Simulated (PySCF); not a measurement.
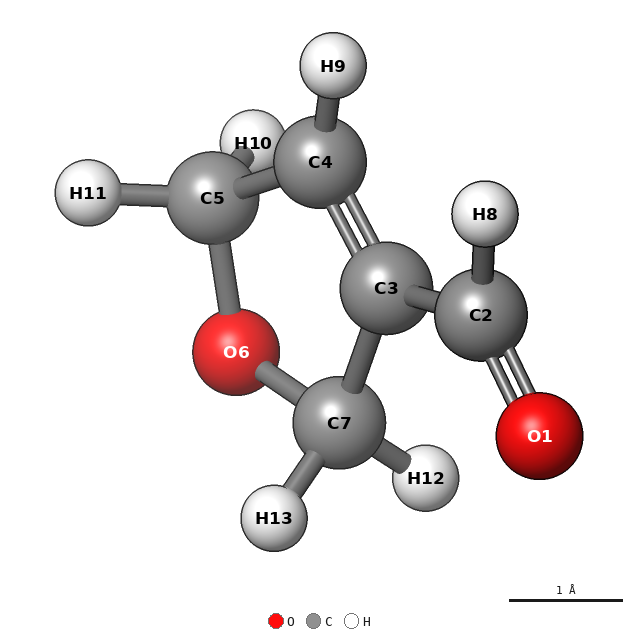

The view is orthographic, and the bar gives the scale. Geometry: a frame of a GFN2-xTB molecular-dynamics simulation, not a minimum.

Reconstruct the coordinates (Å) as seen: x to the right, y up, z towards the viewer, origin at the mean of the atomic positions.

```xyz
13
C5H6O2
O    1.81  -1.29   1.82
C    1.29  -0.21   1.54
C    0.44   0.03   0.38
C   -0.15   1.15   0.13
C   -1.10   0.83  -0.98
O   -0.89  -0.54  -1.38
C    0.03  -1.17  -0.48
H    1.32   0.69   2.19
H   -0.03   2.01   0.75
H   -0.74   1.32  -2.02
H   -2.21   0.88  -0.82
H    0.79  -1.66  -1.08
H   -0.56  -2.02  -0.04
```

The PBE0/pcSseg-1 NMR shielding run behind this (13 atoms in its input) took 34 s of wall time on one thread (processor not recorded).
